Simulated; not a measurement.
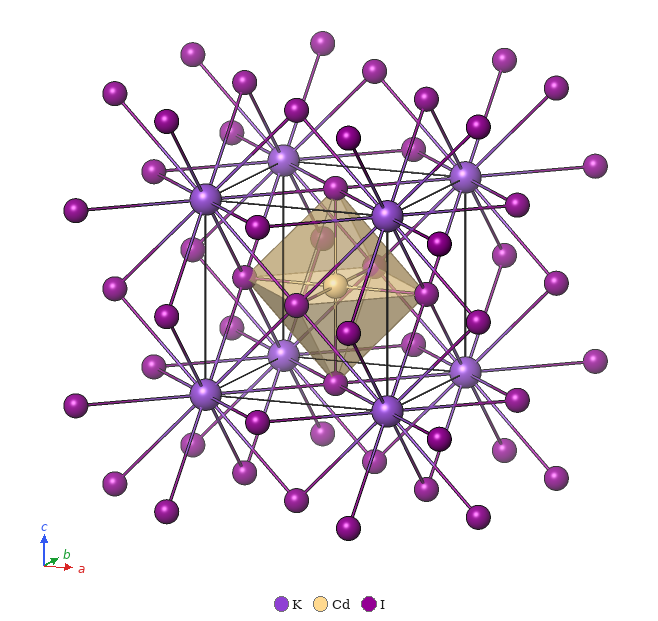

Shown here is a polyhedral view of the crystal, taken slightly off an axis. The unit cell is drawn as a box. Some atoms of the next cells are drawn as well.

KCdI₃, a = 5.937 Å, b = 5.937 Å, c = 5.996 Å, α = 90.00°, β = 90.00°, γ = 90.00°. Strictly the space group is P4/mmm (No. 123, within 0.01 Å). It is a distorted form of a primitive cubic structure, space group Pm-3m (No. 221) within 0.25 Å: cubic perovskite. Origin of the cell: a structure type filled with these elements by a generator (whether the compound takes this form wasn't checked). The cell was then strained or its atoms displaced on purpose. A calculation with the program used it as input.

This one geometry was computed with an electronic-structure code (DFT, plane waves, PAW) at three levels of theory: r2SCAN, HSE06 and PBE. It was relaxed with r2SCAN and then strained.

**How does the band gap change with the level of theory?**

PBE: a metal; r2SCAN: a gap of 0.16 eV, indirect; HSE06: a gap of 0.56 eV, indirect.

**Collect the results in a table.**

| level | cutoff (eV) | k-mesh of the run's cell | gap (eV) | pressure (GPa) |
| --- | --- | --- | --- | --- |
| r2SCAN | 500 | 4×4×4 | 0.16 | -0.2 |
| HSE06 | 420 | 4×4×4 | 0.56 | -0.1 |
| PBE | 420 | 4×4×4 | metal | 0.4 |

Gaps are taken on the k-mesh, the band path or extra points of each run.

Wall time of the runs with 5 atoms in the input: PBE single point, 3.3 s; r2SCAN single point, 9.1 s; HSE06 single point, 2.2 min. They ran on 4 threads of Arm Neoverse V1. Launch command: `dft run input.yaml --threads 4 --pin off --max-ram 4608MiB --backend cpu --events-out ev --progress --plain --runs-dir out`. The times give a sense of scale, and aren't a controlled comparison. The hosts were shared, and the program was a development build.
